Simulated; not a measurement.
Molecular dynamics of C₄H₇F₃ (part 2 of 3)

The same run, continued: C₄H₇F₃, SMILES FCCCC(F)F; RKS PBE-d3bj/6-31G*. The geometry comes from this level: PBE0-D4/def2-TZVP.

Geometry of the input (Å):
```
F  -0.2274  0.9160  -1.8441
C  -0.6367  -0.3783  -1.5529
C  0.1137  -0.9287  -0.3675
C  -0.1369  -0.1967  0.9446
C  0.5627  1.1329  1.0581
F  0.2957  1.6771  2.2771
F  1.9113  0.9556  0.9901
H  -0.4575  -0.9845  -2.4452
H  -1.7143  -0.3408  -1.3600
H  1.1846  -0.9463  -0.5889
H  -0.1973  -1.9724  -0.2542
H  0.2122  -0.8011  1.7866
H  -1.2074  -0.0233  1.0917
H  0.2847  1.8611  0.2936
```

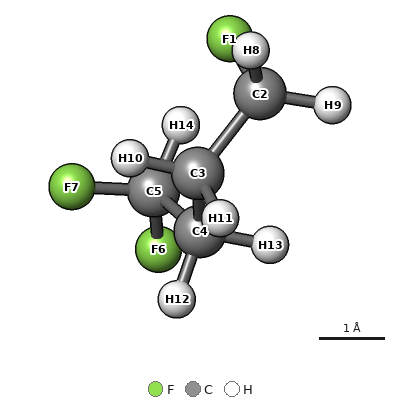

Figure 1. The geometry at step 12 of the log (ball-and-stick view, seen at an oblique angle; atoms are numbered from 1 in the order of the input).

**Trajectory as extended XYZ, continued**
```
14
Properties=species:S:1:pos:R:3:forces:R:3 step=4 time_fs=2.0 energy=-12399.01549 temperature=563.0
F    -0.2261    0.9080   -1.8505    0.1017   1.0814   0.1161
C    -0.6644   -0.3779   -1.5702    2.5585  -0.3979  -0.7287
C     0.1203   -0.9392   -0.3799    0.2453   0.7926   0.1361
C    -0.1202   -0.2072    0.9530   -1.4490   0.5860  -0.3149
C     0.5742    1.1591    1.0566   -1.0666  -1.6960   0.9869
F     0.3061    1.6866    2.2920   -0.2844   0.4114   0.3529
F     1.8956    0.9538    0.9999    1.7163  -0.0955  -0.2908
H    -0.4313   -0.9265   -2.5087   -0.2039  -0.4347   0.3321
H    -1.7107   -0.3478   -1.4390   -1.7952  -0.0840   0.5213
H     1.2132   -0.9948   -0.5809   -0.3099   0.2248  -0.1937
H    -0.1913   -1.9479   -0.2361   -0.4385  -1.4061   0.0861
H     0.1750   -0.7937    1.8248    0.4684  -0.2793   0.1661
H    -1.2438   -0.0901    1.0970    0.8691   0.2106  -0.1814
H     0.2832    1.8348    0.2915   -0.4120   1.0869  -0.9881
14
Properties=species:S:1:pos:R:3:forces:R:3 step=5 time_fs=2.5 energy=-12398.95745 temperature=525.7
F    -0.2257    0.9063   -1.8521    0.0649   1.1631   0.1600
C    -0.6702   -0.3780   -1.5748    2.7721  -0.4818  -0.8393
C     0.1221   -0.9415   -0.3830    0.2397   0.7488   0.1968
C    -0.1166   -0.2096    0.9549   -1.6507   0.6239  -0.2997
C     0.5766    1.1650    1.0566   -1.3319  -1.8827   1.0584
F     0.3086    1.6891    2.2959   -0.2837   0.4274   0.2489
F     1.8921    0.9533    1.0023    1.9124  -0.0691  -0.3195
H    -0.4256   -0.9145   -2.5236   -0.2669  -0.4530   0.4912
H    -1.7192   -0.3501   -1.4562   -1.7388  -0.0894   0.5505
H     1.2195   -1.0058   -0.5798   -0.4451   0.2678  -0.2251
H    -0.1921   -1.9492   -0.2310   -0.4407  -1.3780   0.0617
H     0.1680   -0.7936    1.8357    0.5144  -0.2392   0.0526
H    -1.2493   -0.1059    1.0975    1.0403   0.2730  -0.2153
H     0.2805    1.8339    0.2856   -0.3859   1.0892  -0.9212
14
Properties=species:S:1:pos:R:3:forces:R:3 step=6 time_fs=3.0 energy=-12398.91339 temperature=497.1
F    -0.2253    0.9047   -1.8536    0.0270   1.2293   0.1994
C    -0.6756   -0.3782   -1.5796    2.7677  -0.5459  -0.9045
C     0.1239   -0.9437   -0.3860    0.1738   0.5822   0.2789
C    -0.1133   -0.2118    0.9568   -1.7777   0.6297  -0.2662
C     0.5788    1.1705    1.0569   -1.6120  -1.9546   1.0192
F     0.3110    1.6916    2.2998   -0.2829   0.4381   0.1456
F     1.8889    0.9528    1.0047    2.0898  -0.0431  -0.3465
H    -0.4205   -0.9036   -2.5373   -0.3253  -0.4746   0.6269
H    -1.7318   -0.3525   -1.4720   -1.4833  -0.0972   0.5539
H     1.2247   -1.0162   -0.5793   -0.5494   0.3053  -0.2557
H    -0.1939   -1.9538   -0.2259   -0.4002  -1.2171   0.0168
H     0.1623   -0.7940    1.8468    0.5469  -0.1815  -0.0839
H    -1.2523   -0.1210    1.0975    1.1434   0.3370  -0.2376
H     0.2770    1.8355    0.2776   -0.3178   0.9924  -0.7462
14
Properties=species:S:1:pos:R:3:forces:R:3 step=7 time_fs=3.5 energy=-12398.87874 temperature=474.4
F    -0.2249    0.9033   -1.8552   -0.0114   1.2795   0.2336
C    -0.6803   -0.3784   -1.5846    2.5850  -0.5905  -0.9249
C     0.1257   -0.9457   -0.3889    0.0505   0.3209   0.3791
C    -0.1104   -0.2139    0.9587   -1.8326   0.6131  -0.2250
C     0.5807    1.1757    1.0573   -1.8949  -1.9347   0.8906
F     0.3135    1.6942    2.3037   -0.2822   0.4435   0.0441
F     1.8859    0.9523    1.0070    2.2447  -0.0174  -0.3719
H    -0.4162   -0.8938   -2.5495   -0.3758  -0.5013   0.7320
H    -1.7480   -0.3552   -1.4864   -1.0721  -0.1050   0.5411
H     1.2286   -1.0259   -0.5794   -0.6181   0.3365  -0.2855
H    -0.1967   -1.9613   -0.2206   -0.3241  -0.9501  -0.0463
H     0.1580   -0.7949    1.8576    0.5690  -0.1135  -0.2327
H    -1.2525   -0.1353    1.0969    1.1778   0.4003  -0.2481
H     0.2726    1.8395    0.2677   -0.2157   0.8188  -0.4860
14
Properties=species:S:1:pos:R:3:forces:R:3 step=8 time_fs=4.0 energy=-12398.84531 temperature=452.6
F    -0.2246    0.9021   -1.8567   -0.0503   1.3135   0.2619
C    -0.6846   -0.3788   -1.5897    2.2860  -0.6173  -0.9028
C     0.1275   -0.9477   -0.3918   -0.1214   0.0049   0.4906
C    -0.1078   -0.2159    0.9604   -1.8179   0.5834  -0.1869
C     0.5822    1.1804    1.0579   -2.1643  -1.8543   0.7053
F     0.3159    1.6968    2.3077   -0.2822   0.4435  -0.0547
F     1.8833    0.9518    1.0092    2.3738   0.0085  -0.3956
H    -0.4128   -0.8852   -2.5600   -0.4160  -0.5335   0.8015
H    -1.7667   -0.3582   -1.4996   -0.5697  -0.1100   0.5206
H     1.2310   -1.0348   -0.5802   -0.6484   0.3605  -0.3145
H    -0.2002   -1.9711   -0.2155   -0.2242  -0.6160  -0.1218
H     0.1549   -0.7960    1.8679    0.5837  -0.0424  -0.3822
H    -1.2500   -0.1487    1.0958    1.1438   0.4610  -0.2469
H     0.2678    1.8454    0.2566   -0.0928   0.5982  -0.1745
14
Properties=species:S:1:pos:R:3:forces:R:3 step=9 time_fs=4.5 energy=-12398.80608 temperature=427.3
F    -0.2242    0.9010   -1.8581   -0.0892   1.3314   0.2840
C    -0.6884   -0.3793   -1.5950    1.9353  -0.6283  -0.8399
C     0.1294   -0.9497   -0.3946   -0.3306  -0.3235   0.6047
C    -0.1056   -0.2178    0.9622   -1.7354   0.5493  -0.1623
C     0.5832    1.1847    1.0586   -2.4030  -1.7447   0.4982
F     0.3183    1.6995    2.3116   -0.2834   0.4385  -0.1501
F     1.8809    0.9513    1.0115    2.4739   0.0351  -0.4179
H    -0.4104   -0.8778   -2.5686   -0.4440  -0.5710   0.8326
H    -1.7869   -0.3614   -1.5115   -0.0424  -0.1104   0.4988
H     1.2319   -1.0429   -0.5817   -0.6397   0.3771  -0.3422
H    -0.2043   -1.9824   -0.2107   -0.1130  -0.2564  -0.2023
H     0.1533   -0.7973    1.8773    0.5931   0.0252  -0.5218
H    -1.2447   -0.1609    1.0940    1.0417   0.5171  -0.2342
H     0.2627    1.8528    0.2452    0.0364   0.3604   0.1525
14
Properties=species:S:1:pos:R:3:forces:R:3 step=10 time_fs=5.0 energy=-12398.75825 temperature=396.6
F    -0.2238    0.9001   -1.8596   -0.1279   1.3335   0.2995
C    -0.6918   -0.3800   -1.6005    1.5853  -0.6247  -0.7370
C     0.1311   -0.9517   -0.3973   -0.5655  -0.6285   0.7132
C    -0.1038   -0.2196    0.9639   -1.5863   0.5180  -0.1595
C     0.5838    1.1888    1.0595   -2.5959  -1.6317   0.2990
F     0.3206    1.7023    2.3155   -0.2862   0.4287  -0.2418
F     1.8789    0.9508    1.0136    2.5427   0.0627  -0.4388
H    -0.4090   -0.8719   -2.5751   -0.4580  -0.6131   0.8241
H    -1.8071   -0.3649   -1.5223    0.4564  -0.1050   0.4787
H     1.2312   -1.0500   -0.5841   -0.5929   0.3861  -0.3682
H    -0.2086   -1.9942   -0.2063   -0.0020   0.0926  -0.2808
H     0.1531   -0.7984    1.8854    0.5985   0.0842  -0.6425
H    -1.2369   -0.1720    1.0917    0.8724   0.5671  -0.2103
H     0.2577    1.8611    0.2341    0.1595   0.1302   0.4644
14
Properties=species:S:1:pos:R:3:forces:R:3 step=11 time_fs=5.5 energy=-12398.70366 temperature=361.7
F    -0.2235    0.8994   -1.8610   -0.1663   1.3199   0.3083
C    -0.6949   -0.3807   -1.6062    1.2708  -0.6076  -0.5945
C     0.1327   -0.9539   -0.3998   -0.8153  -0.8842   0.8089
C    -0.1022   -0.2213    0.9656   -1.3730   0.4950  -0.1843
C     0.5838    1.1924    1.0604   -2.7323  -1.5330   0.1289
F     0.3229    1.7051    2.3194   -0.2911   0.4143  -0.3296
F     1.8771    0.9504    1.0157    2.5786   0.0915  -0.4583
H    -0.4088   -0.8674   -2.5797   -0.4572  -0.6590   0.7763
H    -1.8262   -0.3686   -1.5319    0.8912  -0.0938   0.4615
H     1.2292   -1.0562   -0.5873   -0.5110   0.3877  -0.3921
H    -0.2130   -2.0059   -0.2027    0.0999   0.4045  -0.3511
H     0.1543   -0.7994    1.8920    0.6008   0.1309  -0.7376
H    -1.2270   -0.1816    1.0889    0.6379   0.6092  -0.1757
H     0.2531    1.8696    0.2241    0.2669  -0.0755   0.7392
14
Properties=species:S:1:pos:R:3:forces:R:3 step=12 time_fs=6.0 energy=-12398.64738 temperature=325.7
F    -0.2231    0.8988   -1.8623   -0.2039   1.2913   0.3104
C    -0.6977   -0.3816   -1.6119    1.0100  -0.5776  -0.4136
C     0.1342   -0.9562   -0.4022   -1.0702  -1.0750   0.8864
C    -0.1010   -0.2228    0.9673   -1.1005   0.4843  -0.2398
C     0.5833    1.1958    1.0613   -2.8059  -1.4588   0.0007
F     0.3251    1.7080    2.3233   -0.2985   0.3955  -0.4131
F     1.8757    0.9499    1.0178    2.5811   0.1215  -0.4766
H    -0.4096   -0.8645   -2.5825   -0.4410  -0.7073   0.6913
H    -1.8432   -0.3726   -1.5404    1.2436  -0.0773   0.4471
H     1.2259   -1.0614   -0.5915   -0.3990   0.3827  -0.4131
H    -0.2171   -2.0165   -0.1998    0.1869   0.6622  -0.4091
H     0.1570   -0.8001    1.8969    0.6001   0.1628  -0.8027
H    -1.2156   -0.1898    1.0857    0.3443   0.6422  -0.1314
H     0.2492    1.8780    0.2159    0.3529  -0.2466   0.9634
14
Properties=species:S:1:pos:R:3:forces:R:3 step=13 time_fs=6.5 energy=-12398.59583 temperature=292.8
F    -0.2228    0.8984   -1.8637   -0.2406   1.2480   0.3056
C    -0.7004   -0.3826   -1.6178    0.8102  -0.5358  -0.1977
C     0.1355   -0.9588   -0.4044   -1.3200  -1.1939   0.9419
C    -0.1000   -0.2243    0.9689   -0.7800   0.4886  -0.3264
C     0.5823    1.1989    1.0622   -2.8141  -1.4142  -0.0798
F     0.3274    1.7109    2.3270   -0.3086   0.3724  -0.4922
F     1.8747    0.9494    1.0197    2.5507   0.1527  -0.4935
H    -0.4115   -0.8632   -2.5835   -0.4097  -0.7561   0.5732
H    -1.8572   -0.3767   -1.5478    1.5067  -0.0562   0.4350
H     1.2216   -1.0658   -0.5967   -0.2644   0.3722  -0.4302
H    -0.2207   -2.0256   -0.1980    0.2556   0.8570  -0.4520
H     0.1610   -0.8003    1.8998    0.5964   0.1787  -0.8353
H    -1.2033   -0.1965    1.0822    0.0034   0.6647  -0.0790
H     0.2461    1.8858    0.2100    0.4144  -0.3782   1.1304
14
Properties=species:S:1:pos:R:3:forces:R:3 step=14 time_fs=7.0 energy=-12398.55527 temperature=266.9
F    -0.2226    0.8982   -1.8650   -0.2761   1.1905   0.2942
C    -0.7028   -0.3837   -1.6237    0.6730  -0.4840   0.0468
C     0.1365   -0.9616   -0.4064   -1.5537  -1.2391   0.9727
C    -0.0991   -0.2257    0.9704   -0.4312   0.5091  -0.4423
C     0.5806    1.2017    1.0632   -2.7572  -1.4003  -0.1104
F     0.3296    1.7139    2.3308   -0.3215   0.3451  -0.5668
F     1.8739    0.9490    1.0216    2.4890   0.1847  -0.5090
H    -0.4144   -0.8638   -2.5833   -0.3645  -0.8029   0.4287
H    -1.8676   -0.3810   -1.5542    1.6801  -0.0311   0.4248
H     1.2167   -1.0693   -0.6029   -0.1172   0.3576  -0.4421
H    -0.2238   -2.0327   -0.1972    0.3041   0.9851  -0.4785
H     0.1666   -0.8002    1.9007    0.5895   0.1781  -0.8347
H    -1.1911   -0.2016    1.0784   -0.3643   0.6757  -0.0208
H     0.2439    1.8927    0.2068    0.4502  -0.4685   1.2373
14
Properties=species:S:1:pos:R:3:forces:R:3 step=15 time_fs=7.5 energy=-12398.53089 temperature=251.4
F    -0.2223    0.8981   -1.8662   -0.3104   1.1193   0.2765
C    -0.7052   -0.3850   -1.6296    0.5987  -0.4255   0.3103
C     0.1371   -0.9646   -0.4082   -1.7583  -1.2120   0.9764
C    -0.0983   -0.2269    0.9719   -0.0839   0.5462  -0.5832
C     0.5784    1.2042    1.0640   -2.6376  -1.4171  -0.0912
F     0.3317    1.7169    2.3344   -0.3375   0.3136  -0.6367
F     1.8735    0.9486    1.0235    2.3984   0.2173  -0.5232
H    -0.4182   -0.8663   -2.5819   -0.3079  -0.8442   0.2672
H    -1.8740   -0.3854   -1.5596    1.7661  -0.0027   0.4163
H     1.2115   -1.0719   -0.6101    0.0303   0.3407  -0.4471
H    -0.2261   -2.0374   -0.1976    0.3314   1.0453  -0.4878
H     0.1735   -0.7996    1.8996    0.5791   0.1614  -0.8014
H    -1.1797   -0.2051    1.0746   -0.7286   0.6747   0.0400
H     0.2429    1.8985    0.2066    0.4601  -0.5170   1.2838
14
Properties=species:S:1:pos:R:3:forces:R:3 step=16 time_fs=8.0 energy=-12398.52627 temperature=248.5
F    -0.2221    0.8981   -1.8674   -0.3433   1.0352   0.2529
C    -0.7074   -0.3862   -1.6354    0.5892  -0.3648   0.5793
C     0.1375   -0.9679   -0.4098   -1.9199  -1.1146   0.9512
C    -0.0975   -0.2281    0.9732    0.2239   0.5988  -0.7432
C     0.5757    1.2064    1.0649   -2.4590  -1.4639  -0.0226
F     0.3338    1.7199    2.3380   -0.3563   0.2778  -0.7019
F     1.8734    0.9482    1.0253    2.2823   0.2500  -0.5359
H    -0.4226   -0.8708   -2.5800   -0.2433  -0.8751   0.1011
H    -1.8761   -0.3897   -1.5639    1.7663   0.0283   0.4097
H     1.2064   -1.0737   -0.6184    0.1644   0.3232  -0.4432
H    -0.2276   -2.0396   -0.1991    0.3370   1.0377  -0.4798
H     0.1818   -0.7986    1.8966    0.5651   0.1297  -0.7375
H    -1.1701   -0.2069    1.0709   -1.0509   0.6613   0.0999
H     0.2429    1.9030    0.2094    0.4446  -0.5234   1.2700
14
Properties=species:S:1:pos:R:3:forces:R:3 step=17 time_fs=8.5 energy=-12398.54268 temperature=259.1
F    -0.2220    0.8983   -1.8686   -0.3748   0.9392   0.2240
C    -0.7095   -0.3876   -1.6411    0.6488  -0.3081   0.8378
C     0.1374   -0.9714   -0.4112   -2.0242  -0.9491   0.8950
C    -0.0967   -0.2291    0.9744    0.4511   0.6651  -0.9153
C     0.5725    1.2084    1.0658   -2.2259  -1.5404   0.0951
F     0.3359    1.7230    2.3415   -0.3778   0.2377  -0.7622
F     1.8735    0.9478    1.0270    2.1444   0.2821  -0.5473
H    -0.4277   -0.8774   -2.5778   -0.1755  -0.8900  -0.0553
H    -1.8741   -0.3940   -1.5673    1.6809   0.0614   0.4055
H     1.2017   -1.0747   -0.6278    0.2714   0.3067  -0.4279
H    -0.2284   -2.0393   -0.2018    0.3204   0.9624  -0.4545
H     0.1915   -0.7973    1.8918    0.5474   0.0848  -0.6465
H    -1.1630   -0.2072    1.0675   -1.2902   0.6354   0.1555
H     0.2440    1.9063    0.2153    0.4042  -0.4872   1.1960
14
Properties=species:S:1:pos:R:3:forces:R:3 step=18 time_fs=9.0 energy=-12398.57829 temperature=281.9
F    -0.2219    0.8986   -1.8697   -0.4047   0.8324   0.1906
C    -0.7114   -0.3890   -1.6466    0.7842  -0.2623   1.0688
C     0.1370   -0.9752   -0.4124   -2.0592  -0.7169   0.8064
C    -0.0958   -0.2301    0.9754    0.5627   0.7421  -1.0918
C     0.5689    1.2100    1.0667   -1.9438  -1.6460   0.2611
F     0.3379    1.7262    2.3449   -0.4017   0.1930  -0.8173
F     1.8740    0.9475    1.0287    1.9888   0.3130  -0.5572
H    -0.4332   -0.8862   -2.5757   -0.1097  -0.8826  -0.1869
H    -1.8680   -0.3982   -1.5698    1.5082   0.0959   0.4043
H     1.1977   -1.0750   -0.6382    0.3398   0.2924  -0.3990
H    -0.2283   -2.0367   -0.2056    0.2814   0.8199  -0.4124
H     0.2025   -0.7959    1.8855    0.5255   0.0296  -0.5335
H    -1.1589   -0.2059    1.0644   -1.4113   0.5971   0.2044
H     0.2461    1.9084    0.2240    0.3397  -0.4078   1.0626
14
Properties=species:S:1:pos:R:3:forces:R:3 step=19 time_fs=9.5 energy=-12398.62739 temperature=313.3
F    -0.2218    0.8990   -1.8709   -0.4327   0.7164   0.1535
C    -0.7132   -0.3905   -1.6519    1.0020  -0.2343   1.2564
C     0.1361   -0.9790   -0.4135   -2.0170  -0.4200   0.6851
C    -0.0948   -0.2308    0.9762    0.5398   0.8259  -1.2643
C     0.5648    1.2113    1.0676   -1.6193  -1.7796   0.4733
F     0.3398    1.7293    2.3482   -0.4276   0.1438  -0.8670
F     1.8747    0.9472    1.0302    1.8198   0.3422  -0.5657
H    -0.4390   -0.8971   -2.5741   -0.0509  -0.8468  -0.2805
H    -1.8583   -0.4021   -1.5712    1.2463   0.1311   0.4073
H     1.1944   -1.0746   -0.6496    0.3618   0.2803  -0.3547
H    -0.2276   -2.0321   -0.2104    0.2203   0.6121  -0.3544
H     0.2147   -0.7943    1.8779    0.4988  -0.0321  -0.4057
H    -1.1583   -0.2032    1.0618   -1.3943   0.5464   0.2451
H     0.2490    1.9096    0.2353    0.2529  -0.2854   0.8716
```

Time and hardware: the run behind this (14 atoms in its input) took 43 s (wall time) on 4 threads of Arm Neoverse V2. Launch command: `dft run in.yaml --threads 4 --pin off --events-out ev --progress --plain --max-ram 11315MiB`. The host was shared with other jobs. The program was a development build.
